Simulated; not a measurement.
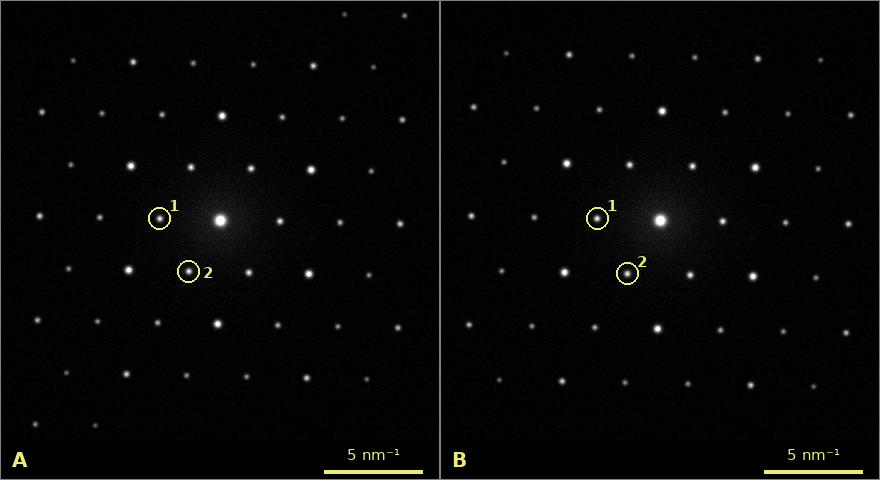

Kinematic electron diffraction patterns (120 kV, B = 0.5 Å², same scale) along [001] of the run's own cell, for the start and the end of one relaxation of LiPb2 with the program, DFT, PAW plane waves, pbesol, spin-orbit. k mesh 6×6×3. The start is a generated model structure, and the relaxation ends in the nearest stationary point of its symmetry, not necessarily the ground state. Spot 1 is -1 0 0 and spot 2 is 0 -1 0 in both.

Start structure:

```
Li Pb
1.0
     3.74955    0.00000    0.00000
    -1.87478    3.24721    0.00000
     0.00000    0.00000    6.18576
Li Pb
1 2
Direct
  0.00000 0.00000 0.00000
  0.33333 0.66667 0.25000
  0.66667 0.33333 0.75000
```

Question: Which pattern belongs to the start structure, and which to the relaxed one?

Answer: A is the start: its cell gives d(1) = 3.247 Å, d(2) = 3.247 Å and an angle of 60.0°. B is the relaxed structure, with d(1) = 3.104 Å (-4.4 %), d(2) = 3.104 Å (-4.4 %) and 60.0°.

Question: What did the relaxation do to the structure and the energy?

Answer: The volume changed by +1.8 % to 25.56 Å³ an atom; with the mean shift removed, the atoms moved by up to 0.45 Å relative to the cell (Pb most); the space group stayed P-3m1 (No. 164); the free energy fell by 220 meV an atom. Relaxed cell: a = 3.584 Å, b = 3.584 Å, c = 6.892 Å, α = 90.00°, β = 90.00°, γ = 120.00°.

The run behind this (3 atoms in its input) took 1.9 min on 2 threads of Arm Neoverse N1, with a peak memory of 0.55 GiB. Launch command: `dft run input.yaml --threads 2 --pin off --max-ram 2560MiB --backend cpu --events-out ev --progress --plain --runs-dir out`. The host was shared, so the time is rough. The program was a development build.
